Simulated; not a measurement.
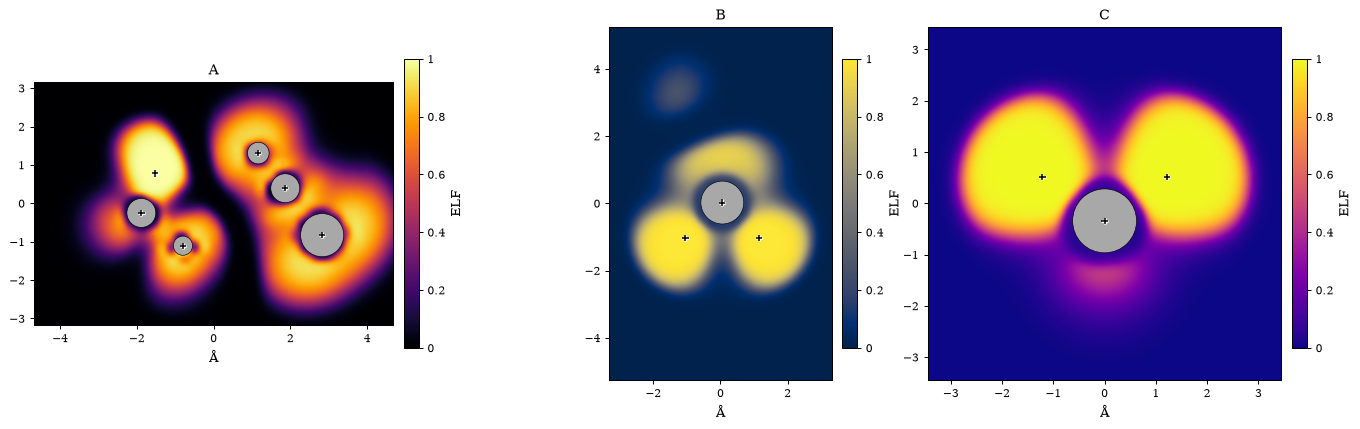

The ELF of 3 systems, each on a plane through atoms (crosses mark nuclei in the plane; grey discs cover the cores).

Theory: RKS PBE0-D4/def2-TZVPPD.

System 1: CO2···AsH3 (SMILES O=C=O.[AsH3]), the plane of atoms H5, As4 and H6. Geometry: PBE0-D4/def2-TZVP.

```yaml
atoms:
  - { symbol: O, position_ang: [0.9483, -0.6202, -2.3866] }
  - { symbol: C, position_ang: [-0.0461, -0.0300, -2.4215] }
  - { symbol: O, position_ang: [-1.0401, 0.5594, -2.4717] }
  - { symbol: As, position_ang: [-0.0224, 0.0466, 1.1934] }
  - { symbol: H, position_ang: [1.1811, 0.5875, 1.9481] }
  - { symbol: H, position_ang: [-1.0021, 0.7061, 2.1501] }
  - { symbol: H, position_ang: [-0.0186, -1.2492, 1.9882] }
```

System 2: CH3F···COS (SMILES CF.O=C=S), the plane of atoms F2, C1 and H5. Geometry: PBE0-D4/def2-TZVP.

```
atom    x (Å)    y (Å)    z (Å)
   C  -0.0888   0.0266  -1.4772
   F  -0.3304   0.9386  -0.4709
   H   0.6895   0.4218  -2.1334
   H  -1.0101  -0.1284  -2.0427
   H   0.2394  -0.9135  -1.0301
   O   0.4708  -1.1531   1.6864
   C   0.1973  -0.2203   2.3071
   S  -0.1678   1.0282   3.1606
```

System 3: SiH4, the plane of atoms H2, Si1 and H3. Geometry: PBE0-D4/def2-TZVP.

```tsv
atom	x (Å)	y (Å)	z (Å)
Si	0.0692	0.1960	-1.9369
H	-0.2632	1.3252	-1.0319
H	-0.5828	0.4087	-3.2537
H	-0.4181	-1.0744	-1.3428
H	1.5410	0.1246	-2.1191
```

Q: Which map belongs to which system?

A: Panel A is system 2, CH3F···COS: the plane holds C, F, H, O and S. C7···F2 (3.06 Å): the ELF dips to about 0 between them; a weak contact between the two molecules. Panel B is system 1, CO2···AsH3: the plane holds As and H. As–H (1.52 Å): the ELF climbs to about 1 towards the hydrogen, as it does in any bond to H. Panel C is system 3, SiH4: the plane holds Si and H. Si–H (1.48 Å): the ELF climbs to about 1 towards the hydrogen.

Time and hardware: 3 timed runs behind this (PBE0-D4/def2-TZVPPD; inputs of 5 to 8 atoms) needed 0.45 to 2.4 s of wall time each, on 4 threads of Arm Neoverse V1 or Arm Neoverse V2. Launch command: `dft run in.yaml --threads 4 --pin off --events-out ev --progress --plain --max-ram 9574MiB`. The hosts were shared, and the program was a development build.
